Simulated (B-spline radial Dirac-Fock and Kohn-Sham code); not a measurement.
Lr, Rf, Db, Sg, Cn and Og. Computed with a B-spline radial code: Dirac–Fock ΔSCF (average of configuration, Fermi nucleus, Breit and QED terms, no correlation).

Predict the main features of the following plot. A Moseley plot: square roots of X-ray line energies of free neutral atoms against atomic number.

Lα1 runs from 17.48 keV (Lr) to 23.60 keV (Og), and its square root rises by 0.0452 √keV a unit of Z on average; Lβ1 runs from 23.92 keV (Lr) to 37.60 keV (Og), and its square root rises by 0.0827 √keV a unit of Z on average. The non-relativistic hydrogen-like slope for Lα1 is 0.0435 √keV.

The computed plot:

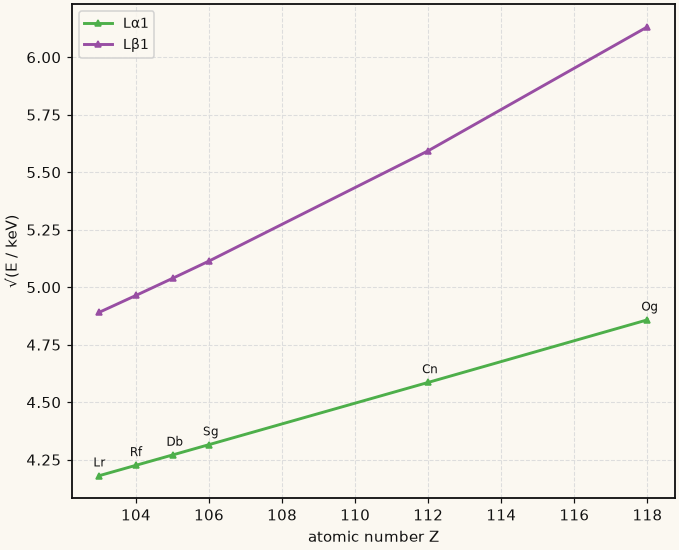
